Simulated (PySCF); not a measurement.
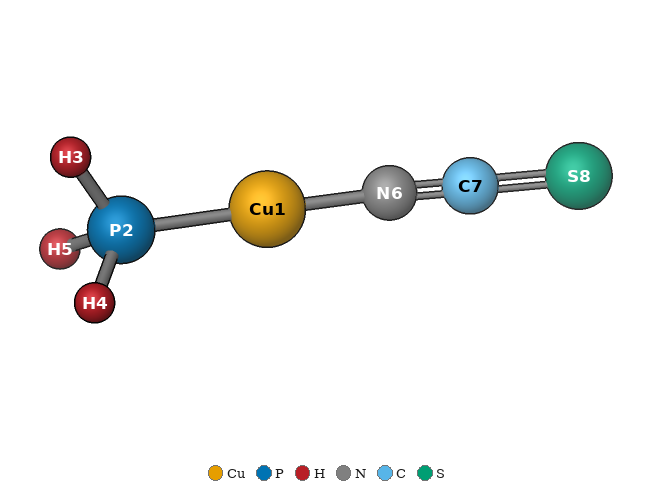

The species is neutral and a spin singlet. The geometry was computed by an optimisation with PBE0-D3(BJ)/def2-SVP. No frequency run is at hand to confirm it as a minimum. Method: delta-SCF UKS SCAN, pcX-2 on the ionised atom (unc-x2c-TZVPall on a metal), pcseg-1 elsewhere, spin-free X2C (PySCF 2.14.0).

Give the core-electron binding energies (to vacuum; p and d levels without spin–orbit splitting) of Cu1 2p, P2 1s, P2 2p, N6 1s, C7 1s, S8 1s, S8 2p.

```csv
atom,level,binding energy (eV)
Cu1,2p,945.7
P2,1s,2152.2
P2,2p,138.8
N6,1s,403.5
C7,1s,291.4
S8,1s,2475.5
S8,2p,168.0
```

The PySCF run behind this (8 atoms in its input) took 50 s of wall time on one thread of Arm Neoverse V1, with a peak memory of 0.5 GiB. The host was shared with other jobs.
